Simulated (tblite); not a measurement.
## Relaxed scan of C₅H₇BCl₂

C₅H₇BCl₂, computed with GFN2-xTB relaxed scan under a harmonic restraint, gas phase (tblite 0.8.0).

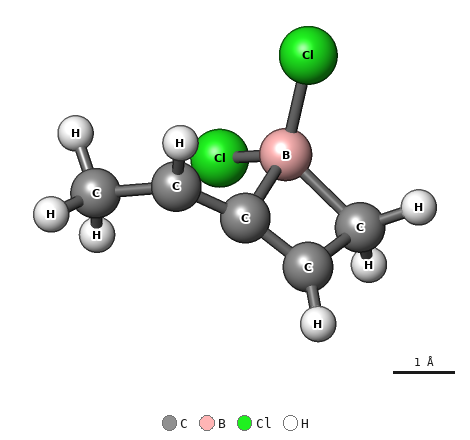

The input geometry (ball-and-stick view, seen at an oblique angle).

Input file
```
{"job": {"xc": "GFN2-xTB", "basis": "xTB", "coordinate": [["d", [5, 4], 1], ["d", [5, 2], -1]], "kind": "drive"}, "charge": 0, "multiplicity": 1}
C     -1.897420     1.302782    -0.019390
C     -1.331234     0.005799     0.419435
C     -0.248118    -0.570244    -0.117771
C      0.481128    -1.405447    -0.819989
C      1.894864    -1.068403    -0.459350
B      1.236990     0.174870     0.517876
Cl     1.353289     1.840285    -0.091717
Cl     1.351438    -0.004182     2.285242
H     -1.771221     2.048558     0.766755
H     -2.968926     1.184288    -0.182383
H     -1.426225     1.659979    -0.930473
H     -1.711117    -0.385594     1.358381
H      0.134942    -2.142631    -1.524065
H      2.408252    -1.871314     0.063607
H      2.493405    -0.744101    -1.306346
```

The first line tells a small driver script what to run in tblite; the rest is the geometry in Å.

Run on 1 CPU thread, shared host.

Launched with:
```bash
OMP_NUM_THREADS=1 python <driver script> task.json out
```

The program's output
```
point  coordinate     E/eV
  0      0.017     -668.57950
  1      0.157     -668.31923
  2      0.305     -668.02689
  3      0.668     -669.01960
  4      0.823     -669.36961
  5      0.969     -669.53673
  6      1.117     -669.65477
  7      1.274     -669.74120
```

Summary

| quantity | value |
| --- | --- |
| outcome | converged |
| wall time | 2.1 s |
| peak memory | 0.19 GiB |

Hardware used: one thread of Arm Neoverse V2. The machine was shared with other jobs.
